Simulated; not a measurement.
# ZnSiH4NF: geometry optimisation

Aim: relax ZnSiH4NF at this level.

Method: RKS B3LYP-D4/def2-SVP; program: unnamed code.

## (1) Starting geometry

SMILES `[NH2][Zn][SiH2]F`, 8 atoms, charge 0, spin multiplicity 1.

Atoms are counted from 1 here; the program's logs count them from 0.

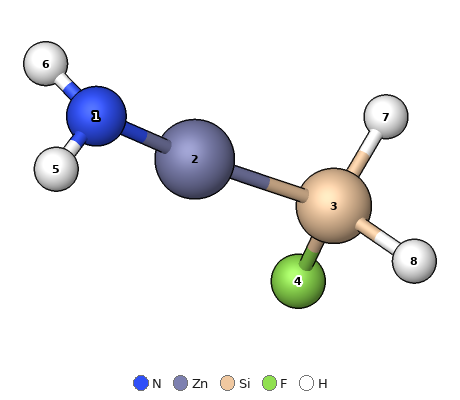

The starting geometry (colours as in the key); atoms are numbered from 1 in the order of the file.

Geometry (Å):

```xyz
8
charge 0, multiplicity 1
N    -1.0145    2.1780   -0.2226
Zn   -0.2481    0.5241   -0.0825
Si    0.7534   -1.5629    0.3461
F     0.8154   -2.4745   -1.0324
H    -1.9909    2.2396   -0.5334
H    -0.4966    2.9164   -0.7125
H     2.1702   -1.4416    0.8580
H     0.0111   -2.3791    1.3792
```

## (2) Relaxation

input.yaml

```yaml
crystal:
  periodic: [false, false, false]
  atoms:
    - { symbol: "N", position_ang: [-1.014523, 2.178028, -0.222623] }
    - { symbol: Zn, position_ang: [-0.248096, 0.52409, -0.082454] }
    - { symbol: Si, position_ang: [0.753402, -1.562884, 0.346138] }
    - { symbol: F, position_ang: [0.815371, -2.474514, -1.032407] }
    - { symbol: H, position_ang: [-1.990885, 2.239568, -0.533401] }
    - { symbol: H, position_ang: [-0.496576, 2.916422, -0.712544] }
    - { symbol: H, position_ang: [2.170239, -1.441581, 0.858049] }
    - { symbol: H, position_ang: [0.011058, -2.379119, 1.379243] }
basis:
  gaussian: { orbitals: def2-SVP }
hamiltonian:
  xc: { name: B3LYP }
  dispersion: d4
output:
  forces: true
relax:
  f_tol: 0.003
  max_steps: 120
```

Run with:

```
$ dft run input.yaml --threads 1 --pin off --max-ram 2560MiB --backend cpu --events-out ev --progress --plain --runs-dir out
```

Output, shortened:

```text
Warning: RAYON_NUM_THREADS=1 ignored (pool sized by the plan → 1); use --threads N
[...]
Functional definition: B3LYP
[...]
997 factors; integrals over basis functions are off by at most 4.2e-4 eV
[...]
mean field -60559.98512108 eV, -2225.5384041675 hartree, gradient 7.3e-5 eV, S^2 0.000000; 0 other end points of the search recorded, 0 dependent functions left out
[...]
reference -60559.98538717 eV, -2225.5384139462 hartree; 32, 32 occupied and 65, 65 virtual orbitals, 997 factors
relax step   1: F+E_penalty+E_count = -60560.19260984 eV  Δ(F+E_penalty+E_count) = +0.000e0 eV  max|allowed force component| = 3.715e-1 eV/Å  Δτ_max = 0.0000 Å  (27 SCF iters, accepted)
[...]
relax step   3: F+E_penalty+E_count = -60560.20151343 eV  Δ(F+E_penalty+E_count) = -1.324e-3 eV  max|allowed force component| = 5.179e-2 eV/Å  Δτ_max = 0.0078 Å  (32 SCF iters, accepted)
[...]
relax step   5: F+E_penalty+E_count = -60560.20192461 eV  Δ(F+E_penalty+E_count) = -2.596e-4 eV  max|allowed force component| = 8.732e-3 eV/Å  Δτ_max = 0.0140 Å  (31 SCF iters, accepted)
[...]
relax step   7: F+E_penalty+E_count = -60560.20196830 eV  Δ(F+E_penalty+E_count) = -1.492e-5 eV  max|allowed force component| = 6.001e-3 eV/Å  Δτ_max = 0.0134 Å  (24 SCF iters, accepted)
[...]
relax step   9: F+E_penalty+E_count = -60560.20198891 eV  Δ(F+E_penalty+E_count) = -1.247e-5 eV  max|allowed force component| = 5.875e-3 eV/Å  Δτ_max = 0.0163 Å  (31 SCF iters, accepted)
[...]
relax step  10: F+E_penalty+E_count = -60560.20199142 eV  Δ(F+E_penalty+E_count) = -2.514e-6 eV  max|allowed force component| = 1.414e-2 eV/Å  Δτ_max = 0.0094 Å  (24 SCF iters, accepted)
[...]
relax step  11: F+E_penalty+E_count = -60560.20199440 eV  Δ(F+E_penalty+E_count) = -2.977e-6 eV  max|allowed force component| = 1.313e-3 eV/Å  Δτ_max = 0.0022 Å  (21 SCF iters, accepted)
997 factors; integrals over basis functions are off by at most 4.3e-4 eV
[...]
mean field -60559.99495148 eV, -2225.5387654282 hartree, gradient 5.3e-5 eV, S^2 0.000000; 1 other end points of the search recorded, 0 dependent functions left out
[...]
reference -60559.99521795 eV, -2225.5387752207 hartree; 32, 32 occupied and 65, 65 virtual orbitals, 997 factors
Total energy: -60560.20226087 eV, -2225.5463839074 hartree
Atom 0 at    -1.001886     2.181014    -0.254630 Å, force    -0.000383     0.000063    -0.000577 eV/Å
Atom 1 at    -0.246117     0.526062    -0.081994 Å, force    -0.000471     0.000987    -0.000370 eV/Å
Atom 2 at     0.759539    -1.572980     0.352008 Å, force    -0.000178    -0.000186     0.000525 eV/Å
Atom 3 at     0.847419    -2.465099    -1.024532 Å, force    -0.000050    -0.000232    -0.000519 eV/Å
Atom 4 at    -1.997781     2.269345    -0.449274 Å, force     0.001313    -0.000036     0.000198 eV/Å
Atom 5 at    -0.518120     2.911164    -0.774570 Å, force    -0.000569    -0.000787     0.000579 eV/Å
Atom 6 at     2.155092    -1.457440     0.882347 Å, force     0.000501     0.000218     0.000124 eV/Å
Atom 7 at     0.001845    -2.392057     1.350645 Å, force    -0.000163    -0.000025     0.000040 eV/Å
Dipole moment:    -0.129511     0.307368     0.019865 e Å
```

Run time: 57 s. Hardware: 1 thread of Arm Neoverse V1, shared host; peak memory 0.21 GiB.

Energy and force along the way:

```tsv
step	energy from step 1 (eV)	largest force component (eV/Å)
1	0.0000	0.3715
2	-0.0076	0.1764
3	-0.0089	0.0518
4	-0.0091	0.0363
5	-0.0093	0.0087
6	-0.0093	0.0023
7	-0.0094	0.0060
8	-0.0094	0.0038
9	-0.0094	0.0059
10	-0.0094	0.0141
11	-0.0094	0.0013
```

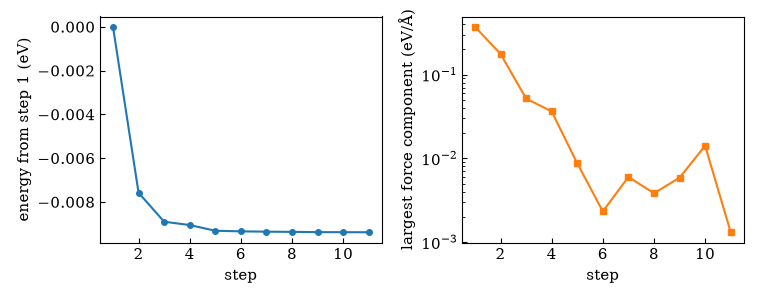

Energy and force, step by step.

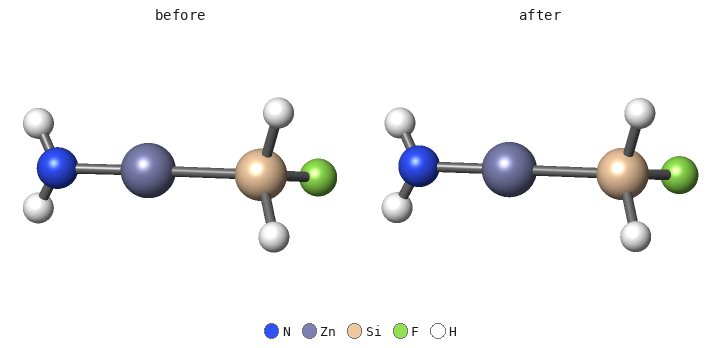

Before and after, at one scale.

Bond lengths before and after, largest changes first:

```tsv
bond	before (Å)	after (Å)	change (Å)
Si3–H8	1.511	1.497	-0.014
Si3–H7	1.511	1.497	-0.014
Zn2–Si3	2.354	2.368	+0.013
Si3–F4	1.654	1.643	-0.011
N1–H5	1.026	1.019	-0.008
N1–H6	1.026	1.019	-0.008
N1–Zn2	1.828	1.828	-0.001
```

## (3) Results

| quantity | value |
| --- | --- |
| energy gained | 0.0094 eV |
| root mean square move | 0.046 Å |
| dipole moment | 1.60 D |

What this shows: Bond lengths: N1–Zn2 1.828 Å, N1–H5 1.019 Å, N1–H6 1.019 Å, Zn2–Si3 2.368 Å, Si3–F4 1.643 Å, Si3–H7 1.497 Å, Si3–H8 1.497 Å. Angles: Zn2–N1–H5 120.1°, Zn2–N1–H6 120.1°, H5–N1–H6 107.7°, N1–Zn2–Si3 174.8°, Zn2–Si3–F4 110.5°, Zn2–Si3–H7 113.1°, Zn2–Si3–H8 113.1°, F4–Si3–H7 106.8°, F4–Si3–H8 106.8°, H7–Si3–H8 106.1°. No frequencies were computed here.
